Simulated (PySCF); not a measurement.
C2H9FGeSi

```xyz
14

C    -1.6069    0.6008    0.1621
C    -1.0163   -0.5323   -0.4732
F    -0.4587   -0.0224   -1.5373
Si    0.4443   -1.0906    0.4847
Ge    2.0650    0.4706   -0.1337
H    -2.8827    0.1158    0.6328
H    -1.7010    1.3916   -1.1303
H    -0.9126    1.1690    1.2060
H    -1.8390   -1.2683   -0.8541
H    -0.2960   -0.9017    1.8303
H     0.7667   -2.6205    0.3500
H     3.5175    0.1396   -0.0288
H     2.1543    1.2365   -1.4798
H     1.7947    1.6312    0.7463
```

Geometry: GFN2-xTB, normal-mode sample at 1000 K.

The calculation used PBE0/pcSseg-1, SCF density, gas phase, non-relativistic in PySCF.

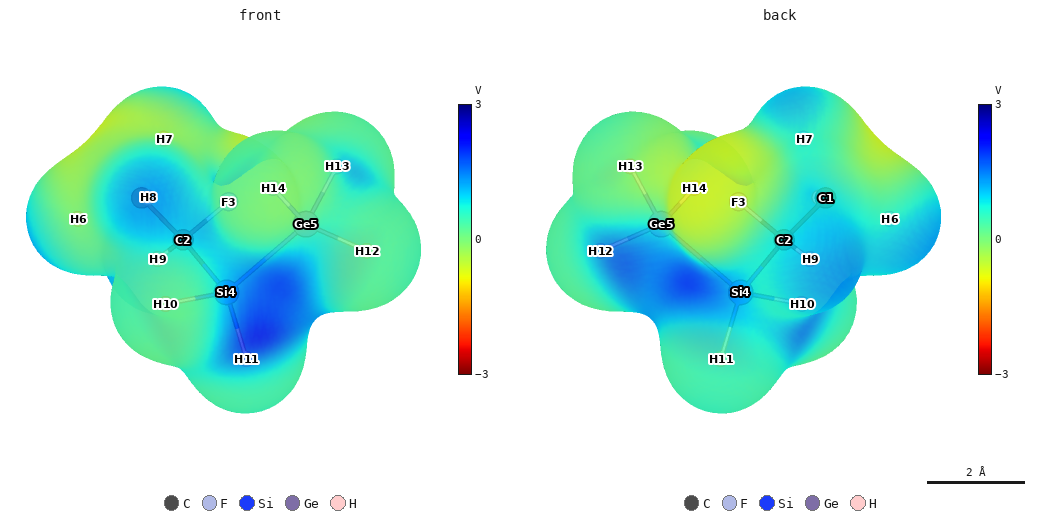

Figure 1. The electrostatic potential painted on the density surface at 0.004 e/bohr³, seen from the front and from behind; red is negative and blue positive.

Which sites attract a positive test charge, and which a negative one?

A positive charge is drawn to the negative regions and a negative charge to the positive ones. The most negative region (about −0.8 V) lies over F3, the most positive (about +2.1 V) over Si4.

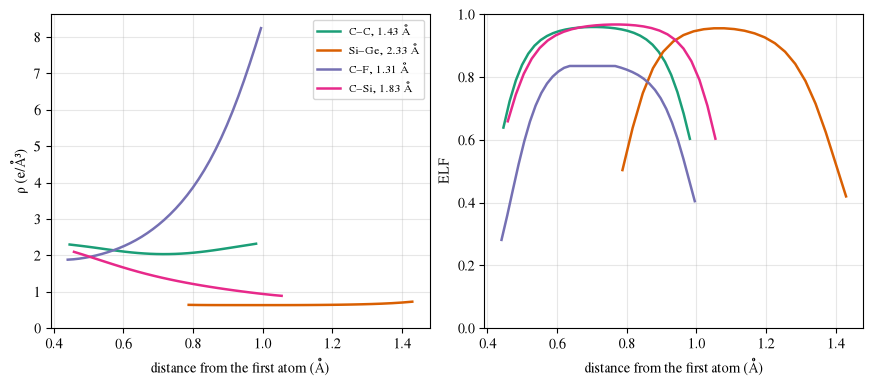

Figure 2. Total electron density and electron localisation function along straight lines between neighbouring atoms. The curves leave out the atomic cores.

Compare the contacts.

C–C (1.43 Å): ρ is about 2 e/Å³ halfway; the ELF peaks at about 0.95 between the atoms (localised, covalent bonding).
Si–Ge (2.33 Å): ρ is about 0.64 e/Å³ halfway; the ELF peaks at about 0.95 between the atoms: a covalent bond.
C–F (1.31 Å): ρ at the midpoint is about 2.5 e/Å³; the ELF peaks at about 0.85 between the atoms: a polar covalent bond.
C–Si (1.83 Å): ρ is about 1 e/Å³ halfway; the ELF peaks at about 0.95 between the atoms (localised, covalent bonding).

Run time: the PBE0/pcSseg-1 NMR shielding run behind this (14 atoms in its input) needed 46 s of wall time on one thread of Arm Neoverse N1, with a peak memory of 0.72 GiB. The host was shared with other jobs.
